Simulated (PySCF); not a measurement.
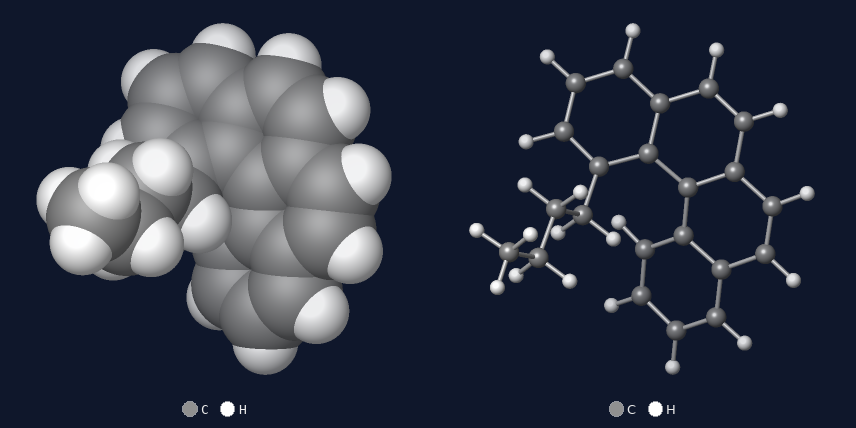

The same structure drawn twice, from different directions.

The geometry was computed by an optimisation with GFN2-xTB. No frequency run is at hand to confirm it as a minimum.

Description:

Formula C22H20. SMILES: `CCCCc1cccc2ccc3ccc4ccccc4c3c12`. Independent rings (smallest set): 4 of 6 members, 4 of them aromatic. The point group is C1.

Run time: the run behind this (42 atoms in its input) took 3.9 min on 2 threads of Arm Neoverse V1, with a peak memory of 1.3 GiB. The host was shared, so the time is rough.
